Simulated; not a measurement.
# Molecular dynamics of GeH4ClOF (part 1 of 5)

System: GeH4ClOF.
Method: RKS PBE/def2-SVP.

It belongs to a series of runs on one base structure; here: dynamics from the highest image of the converged band. Figures and captions count atoms from 1; the log counts them from 0 in places.

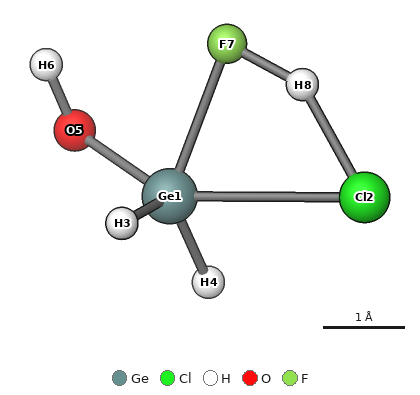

*The starting structure (ball-and-stick view, seen at a tilt; atoms are numbered from 1 in the order of the input). Sticks mark near contacts.*

The input:
```yaml
crystal:
  periodic: [false, false, false]
  atoms:
    - { symbol: Ge, position_ang: [-0.090708, -0.190497, 0.04737] }
    - { symbol: Cl, position_ang: [0.793847, 0.502233, 2.376751] }
    - { symbol: H, position_ang: [1.302442, -0.077927, -0.602735] }
    - { symbol: H, position_ang: [-1.055308, 1.000939, 0.183923] }
    - { symbol: O, position_ang: [-1.176779, -1.286909, -0.861446] }
    - { symbol: H, position_ang: [-0.80653, -2.184934, -0.95836] }
    - { symbol: F, position_ang: [0.305678, -1.811268, 1.287017] }
    - { symbol: H, position_ang: [0.624759, -1.062234, 2.04048] }
basis:
  gaussian: { orbitals: def2-SVP }
hamiltonian:
  xc: pbe
md:
  timestep: 0.5
  n_steps: 200
  ensemble: nve
  temperature: 300.0
  initial_velocities: maxwell_boltzmann
  seed: 4113
```

Hardware: 2 threads of Intel Xeon (Sapphire Rapids), 192 GiB of memory available, shared host.

Run as:
```bash
dft run input.yaml --threads 2 --pin off --max-ram 3072MiB --backend cpu --events-out ev --progress --plain --runs-dir out
```

The program's output:
```
Engine: dft, x86_64-unknown-linux-gnu
Functional definition: PBE
  parameter kappa = 0.804
  parameter beta = 0.06672455060314922
  exchange = pbe_x(kappa = kappa, mu = beta*pi^2/3)
  correlation = pbe_c(beta = beta)
1069 factors; their error is unknown
mean field evaluation 1: about -73830.7811 eV, gradient 6.4e1 eV
mean field evaluation 2: about -73760.9251 eV, gradient 1.7e2 eV
mean field evaluation 4: about -73837.0665 eV, gradient 1.7e1 eV
mean field evaluation 8: about -73837.5009 eV, gradient 7.7e-2 eV
mean field evaluation 16: about -73837.4433 eV, gradient 2.5e-5 eV
mean field -73837.44333542 eV, -2713.4759937599 hartree, gradient 2.5e-5 eV, S^2 0.000000; 0 other end points of the search recorded, 0 dependent functions left out
the calculation of the forces begins
reference -73837.44336590 eV, -2713.4759948801 hartree; 35, 35 occupied and 63, 63 virtual orbitals, 1069 factors
md step     0: t =     0.00 fs  T =   300.0 K  F+E_penalty+E_count = -73837.44333542 eV  E_kin = 0.232668 eV  conserved = -73837.21066742 eV  (27 SCF iters)
these checks for a lower state are left out or cut short: starts, cluster_reference, orbital_swaps, neighbouring_geometries, increment
1069 factors; their error is unknown
mean field -73837.44247086 eV, -2713.4759619879 hartree, gradient 1.8e-5 eV, S^2 0.000000; 0 other end points of the search recorded, 0 dependent functions left out
the calculation of the forces begins
reference -73837.44250134 eV, -2713.4759631081 hartree; 35, 35 occupied and 63, 63 virtual orbitals, 1069 factors
md step     1: t =     0.50 fs  T =   298.9 K  F+E_penalty+E_count = -73837.44247086 eV  E_kin = 0.231815 eV  conserved = -73837.21065568 eV  (29 SCF iters)
[... from here on the SCF iterations and repeated set-up lines of each step are left out, up to the last step ...]
md step     2: t =     1.00 fs  T =   295.6 K  F+E_penalty+E_count = -73837.43988945 eV  E_kin = 0.229266 eV  conserved = -73837.21062365 eV  (29 SCF iters)
md step     3: t =     1.50 fs  T =   290.8 K  F+E_penalty+E_count = -73837.43609027 eV  E_kin = 0.225505 eV  conserved = -73837.21058515 eV  (28 SCF iters)
md step     4: t =     2.00 fs  T =   285.1 K  F+E_penalty+E_count = -73837.43167052 eV  E_kin = 0.221113 eV  conserved = -73837.21055794 eV  (29 SCF iters)
md step     5: t =     2.50 fs  T =   279.2 K  F+E_penalty+E_count = -73837.42705874 eV  E_kin = 0.216506 eV  conserved = -73837.21055233 eV  (29 SCF iters)
md step     6: t =     3.00 fs  T =   273.1 K  F+E_penalty+E_count = -73837.42234706 eV  E_kin = 0.211780 eV  conserved = -73837.21056690 eV  (29 SCF iters)
md step     7: t =     3.50 fs  T =   266.5 K  F+E_penalty+E_count = -73837.41731284 eV  E_kin = 0.206723 eV  conserved = -73837.21058963 eV  (29 SCF iters)
md step     8: t =     4.00 fs  T =   259.2 K  F+E_penalty+E_count = -73837.41161113 eV  E_kin = 0.201007 eV  conserved = -73837.21060395 eV  (29 SCF iters)
md step     9: t =     4.50 fs  T =   250.7 K  F+E_penalty+E_count = -73837.40502352 eV  E_kin = 0.194424 eV  conserved = -73837.21059945 eV  (29 SCF iters)
md step    10: t =     5.00 fs  T =   241.2 K  F+E_penalty+E_count = -73837.39762046 eV  E_kin = 0.187045 eV  conserved = -73837.21057591 eV  (29 SCF iters)
md step    11: t =     5.50 fs  T =   231.1 K  F+E_penalty+E_count = -73837.38976817 eV  E_kin = 0.179226 eV  conserved = -73837.21054195 eV  (29 SCF iters)
md step    12: t =     6.00 fs  T =   221.1 K  F+E_penalty+E_count = -73837.38199674 eV  E_kin = 0.171487 eV  conserved = -73837.21051019 eV  (29 SCF iters)
md step    13: t =     6.50 fs  T =   211.9 K  F+E_penalty+E_count = -73837.37480443 eV  E_kin = 0.164313 eV  conserved = -73837.21049158 eV  (29 SCF iters)
md step    14: t =     7.00 fs  T =   203.7 K  F+E_penalty+E_count = -73837.36848534 eV  E_kin = 0.157994 eV  conserved = -73837.21049140 eV  (29 SCF iters)
md step    15: t =     7.50 fs  T =   196.7 K  F+E_penalty+E_count = -73837.36304490 eV  E_kin = 0.152537 eV  conserved = -73837.21050751 eV  (29 SCF iters)
md step    16: t =     8.00 fs  T =   190.4 K  F+E_penalty+E_count = -73837.35823239 eV  E_kin = 0.147701 eV  conserved = -73837.21053134 eV  (29 SCF iters)
md step    17: t =     8.50 fs  T =   184.5 K  F+E_penalty+E_count = -73837.35367899 eV  E_kin = 0.143129 eV  conserved = -73837.21055019 eV  (29 SCF iters)
md step    18: t =     9.00 fs  T =   178.6 K  F+E_penalty+E_count = -73837.34909588 eV  E_kin = 0.138543 eV  conserved = -73837.21055269 eV  (28 SCF iters)
md step    19: t =     9.50 fs  T =   172.7 K  F+E_penalty+E_count = -73837.34445163 eV  E_kin = 0.133918 eV  conserved = -73837.21053384 eV  (30 SCF iters)
md step    20: t =    10.00 fs  T =   167.0 K  F+E_penalty+E_count = -73837.34004475 eV  E_kin = 0.129545 eV  conserved = -73837.21049947 eV  (30 SCF iters)
md step    21: t =    10.50 fs  T =   162.4 K  F+E_penalty+E_count = -73837.33641382 eV  E_kin = 0.125950 eV  conserved = -73837.21046376 eV  (29 SCF iters)
md step    22: t =    11.00 fs  T =   159.5 K  F+E_penalty+E_count = -73837.33411237 eV  E_kin = 0.123669 eV  conserved = -73837.21044362 eV  (24 SCF iters)
md step    23: t =    11.50 fs  T =   158.6 K  F+E_penalty+E_count = -73837.33345141 eV  E_kin = 0.123003 eV  conserved = -73837.21044865 eV  (23 SCF iters)
md step    24: t =    12.00 fs  T =   159.7 K  F+E_penalty+E_count = -73837.33435417 eV  E_kin = 0.123879 eV  conserved = -73837.21047561 eV  (24 SCF iters)
md step    25: t =    12.50 fs  T =   162.3 K  F+E_penalty+E_count = -73837.33640550 eV  E_kin = 0.125895 eV  conserved = -73837.21051045 eV  (30 SCF iters)
md step    26: t =    13.00 fs  T =   165.7 K  F+E_penalty+E_count = -73837.33906428 eV  E_kin = 0.128527 eV  conserved = -73837.21053681 eV  (30 SCF iters)
md step    27: t =    13.50 fs  T =   169.4 K  F+E_penalty+E_count = -73837.34191368 eV  E_kin = 0.131369 eV  conserved = -73837.21054495 eV  (30 SCF iters)
md step    28: t =    14.00 fs  T =   173.1 K  F+E_penalty+E_count = -73837.34481710 eV  E_kin = 0.134282 eV  conserved = -73837.21053519 eV  (30 SCF iters)
md step    29: t =    14.50 fs  T =   177.2 K  F+E_penalty+E_count = -73837.34791901 eV  E_kin = 0.137403 eV  conserved = -73837.21051592 eV  (30 SCF iters)
md step    30: t =    15.00 fs  T =   181.8 K  F+E_penalty+E_count = -73837.35151453 eV  E_kin = 0.141016 eV  conserved = -73837.21049893 eV  (30 SCF iters)
md step    31: t =    15.50 fs  T =   187.4 K  F+E_penalty+E_count = -73837.35586382 eV  E_kin = 0.145369 eV  conserved = -73837.21049448 eV  (30 SCF iters)
md step    32: t =    16.00 fs  T =   194.1 K  F+E_penalty+E_count = -73837.36103333 eV  E_kin = 0.150526 eV  conserved = -73837.21050687 eV  (29 SCF iters)
md step    33: t =    16.50 fs  T =   201.5 K  F+E_penalty+E_count = -73837.36682645 eV  E_kin = 0.156293 eV  conserved = -73837.21053339 eV  (30 SCF iters)
md step    34: t =    17.00 fs  T =   209.2 K  F+E_penalty+E_count = -73837.37282602 eV  E_kin = 0.162261 eV  conserved = -73837.21056500 eV  (30 SCF iters)
md step    35: t =    17.50 fs  T =   216.5 K  F+E_penalty+E_count = -73837.37853662 eV  E_kin = 0.167947 eV  conserved = -73837.21058959 eV  (30 SCF iters)
md step    36: t =    18.00 fs  T =   223.0 K  F+E_penalty+E_count = -73837.38357573 eV  E_kin = 0.172979 eV  conserved = -73837.21059637 eV  (29 SCF iters)
md step    37: t =    18.50 fs  T =   228.6 K  F+E_penalty+E_count = -73837.38783781 eV  E_kin = 0.177256 eV  conserved = -73837.21058230 eV  (29 SCF iters)
md step    38: t =    19.00 fs  T =   233.4 K  F+E_penalty+E_count = -73837.39154391 eV  E_kin = 0.180990 eV  conserved = -73837.21055366 eV  (28 SCF iters)
md step    39: t =    19.50 fs  T =   238.0 K  F+E_penalty+E_count = -73837.39513578 eV  E_kin = 0.184610 eV  conserved = -73837.21052575 eV  (29 SCF iters)
md step    40: t =    20.00 fs  T =   243.1 K  F+E_penalty+E_count = -73837.39904088 eV  E_kin = 0.188526 eV  conserved = -73837.21051473 eV  (29 SCF iters)
md step    41: t =    20.50 fs  T =   248.7 K  F+E_penalty+E_count = -73837.40342519 eV  E_kin = 0.192897 eV  conserved = -73837.21052852 eV  (29 SCF iters)
md step    42: t =    21.00 fs  T =   254.7 K  F+E_penalty+E_count = -73837.40807216 eV  E_kin = 0.197510 eV  conserved = -73837.21056210 eV  (29 SCF iters)
md step    43: t =    21.50 fs  T =   260.3 K  F+E_penalty+E_count = -73837.41246047 eV  E_kin = 0.201860 eV  conserved = -73837.21060019 eV  (29 SCF iters)
md step    44: t =    22.00 fs  T =   264.8 K  F+E_penalty+E_count = -73837.41599751 eV  E_kin = 0.205371 eV  conserved = -73837.21062635 eV  (29 SCF iters)
md step    45: t =    22.50 fs  T =   267.7 K  F+E_penalty+E_count = -73837.41827569 eV  E_kin = 0.207645 eV  conserved = -73837.21063051 eV  (28 SCF iters)
md step    46: t =    23.00 fs  T =   269.0 K  F+E_penalty+E_count = -73837.41922550 eV  E_kin = 0.208612 eV  conserved = -73837.21061364 eV  (29 SCF iters)
md step    47: t =    23.50 fs  T =   268.9 K  F+E_penalty+E_count = -73837.41910545 eV  E_kin = 0.208520 eV  conserved = -73837.21058507 eV  (29 SCF iters)
md step    48: t =    24.00 fs  T =   267.9 K  F+E_penalty+E_count = -73837.41835973 eV  E_kin = 0.207802 eV  conserved = -73837.21055748 eV  (29 SCF iters)
md step    49: t =    24.50 fs  T =   266.7 K  F+E_penalty+E_count = -73837.41742107 eV  E_kin = 0.206880 eV  conserved = -73837.21054149 eV  (29 SCF iters)
md step    50: t =    25.00 fs  T =   265.6 K  F+E_penalty+E_count = -73837.41654275 eV  E_kin = 0.206001 eV  conserved = -73837.21054204 eV  (29 SCF iters)
md step    51: t =    25.50 fs  T =   264.5 K  F+E_penalty+E_count = -73837.41571941 eV  E_kin = 0.205162 eV  conserved = -73837.21055735 eV  (29 SCF iters)
md step    52: t =    26.00 fs  T =   263.2 K  F+E_penalty+E_count = -73837.41471905 eV  E_kin = 0.204140 eV  conserved = -73837.21057857 eV  (29 SCF iters)
md step    53: t =    26.50 fs  T =   261.3 K  F+E_penalty+E_count = -73837.41321742 eV  E_kin = 0.202623 eV  conserved = -73837.21059418 eV  (29 SCF iters)
md step    54: t =    27.00 fs  T =   258.4 K  F+E_penalty+E_count = -73837.41097999 eV  E_kin = 0.200386 eV  conserved = -73837.21059412 eV  (29 SCF iters)
md step    55: t =    27.50 fs  T =   254.6 K  F+E_penalty+E_count = -73837.40801710 eV  E_kin = 0.197442 eV  conserved = -73837.21057524 eV  (29 SCF iters)
md step    56: t =    28.00 fs  T =   250.3 K  F+E_penalty+E_count = -73837.40462880 eV  E_kin = 0.194084 eV  conserved = -73837.21054434 eV  (29 SCF iters)
md step    57: t =    28.50 fs  T =   246.0 K  F+E_penalty+E_count = -73837.40129692 eV  E_kin = 0.190781 eV  conserved = -73837.21051599 eV  (29 SCF iters)
md step    58: t =    29.00 fs  T =   242.3 K  F+E_penalty+E_count = -73837.39846022 eV  E_kin = 0.187955 eV  conserved = -73837.21050508 eV  (28 SCF iters)
md step    59: t =    29.50 fs  T =   239.5 K  F+E_penalty+E_count = -73837.39628822 eV  E_kin = 0.185771 eV  conserved = -73837.21051758 eV  (28 SCF iters)
md step    60: t =    30.00 fs  T =   237.3 K  F+E_penalty+E_count = -73837.39458935 eV  E_kin = 0.184043 eV  conserved = -73837.21054671 eV  (29 SCF iters)
md step    61: t =    30.50 fs  T =   235.1 K  F+E_penalty+E_count = -73837.39291581 eV  E_kin = 0.182339 eV  conserved = -73837.21057637 eV  (29 SCF iters)
md step    62: t =    31.00 fs  T =   232.4 K  F+E_penalty+E_count = -73837.39081024 eV  E_kin = 0.180220 eV  conserved = -73837.21059003 eV  (29 SCF iters)
md step    63: t =    31.50 fs  T =   228.8 K  F+E_penalty+E_count = -73837.38805860 eV  E_kin = 0.177479 eV  conserved = -73837.21057980 eV  (29 SCF iters)
md step    64: t =    32.00 fs  T =   224.7 K  F+E_penalty+E_count = -73837.38481838 eV  E_kin = 0.174270 eV  conserved = -73837.21054858 eV  (29 SCF iters)
md step    65: t =    32.50 fs  T =   220.6 K  F+E_penalty+E_count = -73837.38157503 eV  E_kin = 0.171067 eV  conserved = -73837.21050801 eV  (29 SCF iters)
md step    66: t =    33.00 fs  T =   217.2 K  F+E_penalty+E_count = -73837.37896160 eV  E_kin = 0.168489 eV  conserved = -73837.21047283 eV  (29 SCF iters)
md step    67: t =    33.50 fs  T =   215.4 K  F+E_penalty+E_count = -73837.37752854 eV  E_kin = 0.167074 eV  conserved = -73837.21045463 eV  (30 SCF iters)
md step    68: t =    34.00 fs  T =   215.5 K  F+E_penalty+E_count = -73837.37755724 eV  E_kin = 0.167098 eV  conserved = -73837.21045917 eV  (30 SCF iters)
md step    69: t =    34.50 fs  T =   217.3 K  F+E_penalty+E_count = -73837.37897763 eV  E_kin = 0.168495 eV  conserved = -73837.21048282 eV  (30 SCF iters)
md step    70: t =    35.00 fs  T =   220.4 K  F+E_penalty+E_count = -73837.38142217 eV  E_kin = 0.170907 eV  conserved = -73837.21051494 eV  (30 SCF iters)
md step    71: t =    35.50 fs  T =   224.2 K  F+E_penalty+E_count = -73837.38439328 eV  E_kin = 0.173852 eV  conserved = -73837.21054134 eV  (30 SCF iters)
md step    72: t =    36.00 fs  T =   228.1 K  F+E_penalty+E_count = -73837.38748539 eV  E_kin = 0.176936 eV  conserved = -73837.21054974 eV  (29 SCF iters)
md step    73: t =    36.50 fs  T =   232.1 K  F+E_penalty+E_count = -73837.39057166 eV  E_kin = 0.180035 eV  conserved = -73837.21053653 eV  (29 SCF iters)
md step    74: t =    37.00 fs  T =   236.4 K  F+E_penalty+E_count = -73837.39386046 eV  E_kin = 0.183352 eV  conserved = -73837.21050881 eV  (29 SCF iters)
md step    75: t =    37.50 fs  T =   241.5 K  F+E_penalty+E_count = -73837.39778116 eV  E_kin = 0.187299 eV  conserved = -73837.21048228 eV  (29 SCF iters)
md step    76: t =    38.00 fs  T =   247.9 K  F+E_penalty+E_count = -73837.40274107 eV  E_kin = 0.192268 eV  conserved = -73837.21047300 eV  (27 SCF iters)
md step    77: t =    38.50 fs  T =   255.8 K  F+E_penalty+E_count = -73837.40888125 eV  E_kin = 0.198393 eV  conserved = -73837.21048783 eV  (27 SCF iters)
md step    78: t =    39.00 fs  T =   264.9 K  F+E_penalty+E_count = -73837.41597246 eV  E_kin = 0.205452 eV  conserved = -73837.21052023 eV  (28 SCF iters)
md step    79: t =    39.50 fs  T =   274.6 K  F+E_penalty+E_count = -73837.42351230 eV  E_kin = 0.212957 eV  conserved = -73837.21055486 eV  (27 SCF iters)
md step    80: t =    40.00 fs  T =   284.2 K  F+E_penalty+E_count = -73837.43096052 eV  E_kin = 0.220384 eV  conserved = -73837.21057637 eV  (27 SCF iters)
md step    81: t =    40.50 fs  T =   293.2 K  F+E_penalty+E_count = -73837.43797684 eV  E_kin = 0.227400 eV  conserved = -73837.21057711 eV  (27 SCF iters)
md step    82: t =    41.00 fs  T =   301.7 K  F+E_penalty+E_count = -73837.44454113 eV  E_kin = 0.233981 eV  conserved = -73837.21055998 eV  (27 SCF iters)
md step    83: t =    41.50 fs  T =   309.9 K  F+E_penalty+E_count = -73837.45091506 eV  E_kin = 0.240380 eV  conserved = -73837.21053492 eV  (27 SCF iters)
md step    84: t =    42.00 fs  T =   318.4 K  F+E_penalty+E_count = -73837.45748761 eV  E_kin = 0.246973 eV  conserved = -73837.21051419 eV  (27 SCF iters)
md step    85: t =    42.50 fs  T =   327.6 K  F+E_penalty+E_count = -73837.46458259 eV  E_kin = 0.254075 eV  conserved = -73837.21050764 eV  (27 SCF iters)
md step    86: t =    43.00 fs  T =   337.5 K  F+E_penalty+E_count = -73837.47230441 eV  E_kin = 0.261786 eV  conserved = -73837.21051891 eV  (27 SCF iters)
md step    87: t =    43.50 fs  T =   348.0 K  F+E_penalty+E_count = -73837.48047590 eV  E_kin = 0.269931 eV  conserved = -73837.21054528 eV  (26 SCF iters)
md step    88: t =    44.00 fs  T =   358.6 K  F+E_penalty+E_count = -73837.48868372 eV  E_kin = 0.278106 eV  conserved = -73837.21057769 eV  (26 SCF iters)
md step    89: t =    44.50 fs  T =   368.5 K  F+E_penalty+E_count = -73837.49642106 eV  E_kin = 0.285817 eV  conserved = -73837.21060434 eV  (26 SCF iters)
md step    90: t =    45.00 fs  T =   377.4 K  F+E_penalty+E_count = -73837.50327572 eV  E_kin = 0.292661 eV  conserved = -73837.21061483 eV  (26 SCF iters)
md step    91: t =    45.50 fs  T =   384.9 K  F+E_penalty+E_count = -73837.50908808 eV  E_kin = 0.298482 eV  conserved = -73837.21060608 eV  (26 SCF iters)
md step    92: t =    46.00 fs  T =   391.2 K  F+E_penalty+E_count = -73837.51399557 eV  E_kin = 0.303411 eV  conserved = -73837.21058485 eV  (26 SCF iters)
md step    93: t =    46.50 fs  T =   396.8 K  F+E_penalty+E_count = -73837.51832663 eV  E_kin = 0.307762 eV  conserved = -73837.21056472 eV  (26 SCF iters)
md step    94: t =    47.00 fs  T =   402.1 K  F+E_penalty+E_count = -73837.52239080 eV  E_kin = 0.311832 eV  conserved = -73837.21055849 eV  (26 SCF iters)
md step    95: t =    47.50 fs  T =   407.1 K  F+E_penalty+E_count = -73837.52628396 eV  E_kin = 0.315714 eV  conserved = -73837.21057004 eV  (26 SCF iters)
md step    96: t =    48.00 fs  T =   411.6 K  F+E_penalty+E_count = -73837.52983086 eV  E_kin = 0.319239 eV  conserved = -73837.21059166 eV  (26 SCF iters)
md step    97: t =    48.50 fs  T =   415.3 K  F+E_penalty+E_count = -73837.53270140 eV  E_kin = 0.322092 eV  conserved = -73837.21060938 eV  (26 SCF iters)
md step    98: t =    49.00 fs  T =   417.8 K  F+E_penalty+E_count = -73837.53462324 eV  E_kin = 0.324012 eV  conserved = -73837.21061163 eV  (26 SCF iters)
md step    99: t =    49.50 fs  T =   419.0 K  F+E_penalty+E_count = -73837.53555981 eV  E_kin = 0.324964 eV  conserved = -73837.21059553 eV  (26 SCF iters)
md step   100: t =    50.00 fs  T =   419.3 K  F+E_penalty+E_count = -73837.53575731 eV  E_kin = 0.325190 eV  conserved = -73837.21056752 eV  (28 SCF iters)
md step   101: t =    50.50 fs  T =   419.2 K  F+E_penalty+E_count = -73837.53564937 eV  E_kin = 0.325110 eV  conserved = -73837.21053892 eV  (26 SCF iters)
md step   102: t =    51.00 fs  T =   419.3 K  F+E_penalty+E_count = -73837.53568180 eV  E_kin = 0.325161 eV  conserved = -73837.21052047 eV  (26 SCF iters)
md step   103: t =    51.50 fs  T =   419.9 K  F+E_penalty+E_count = -73837.53614349 eV  E_kin = 0.325625 eV  conserved = -73837.21051810 eV  (26 SCF iters)
md step   104: t =    52.00 fs  T =   421.0 K  F+E_penalty+E_count = -73837.53707245 eV  E_kin = 0.326542 eV  conserved = -73837.21053087 eV  (26 SCF iters)
md step   105: t =    52.50 fs  T =   422.6 K  F+E_penalty+E_count = -73837.53826883 eV  E_kin = 0.327717 eV  conserved = -73837.21055173 eV  (26 SCF iters)
md step   106: t =    53.00 fs  T =   424.0 K  F+E_penalty+E_count = -73837.53940584 eV  E_kin = 0.328836 eV  conserved = -73837.21056999 eV  (26 SCF iters)
md step   107: t =    53.50 fs  T =   425.0 K  F+E_penalty+E_count = -73837.54019717 eV  E_kin = 0.329622 eV  conserved = -73837.21057543 eV  (26 SCF iters)
md step   108: t =    54.00 fs  T =   425.5 K  F+E_penalty+E_count = -73837.54055665 eV  E_kin = 0.329994 eV  conserved = -73837.21056279 eV  (26 SCF iters)
md step   109: t =    54.50 fs  T =   425.7 K  F+E_penalty+E_count = -73837.54067962 eV  E_kin = 0.330145 eV  conserved = -73837.21053491 eV  (26 SCF iters)
md step   110: t =    55.00 fs  T =   426.1 K  F+E_penalty+E_count = -73837.54099681 eV  E_kin = 0.330494 eV  conserved = -73837.21050265 eV  (26 SCF iters)
md step   111: t =    55.50 fs  T =   427.5 K  F+E_penalty+E_count = -73837.54200495 eV  E_kin = 0.331525 eV  conserved = -73837.21048040 eV  (26 SCF iters)
md step   112: t =    56.00 fs  T =   430.1 K  F+E_penalty+E_count = -73837.54404779 eV  E_kin = 0.333570 eV  conserved = -73837.21047803 eV  (26 SCF iters)
md step   113: t =    56.50 fs  T =   434.1 K  F+E_penalty+E_count = -73837.54716665 eV  E_kin = 0.336672 eV  conserved = -73837.21049506 eV  (26 SCF iters)
```

Time and hardware: the PBE/def2-SVP dynamics run behind this (8 atoms in its input) took 4.9 min (wall time) on 2 threads of Intel Xeon Platinum 8488C (Sapphire Rapids). The machine was shared, so the time is rough. The program was a development build.
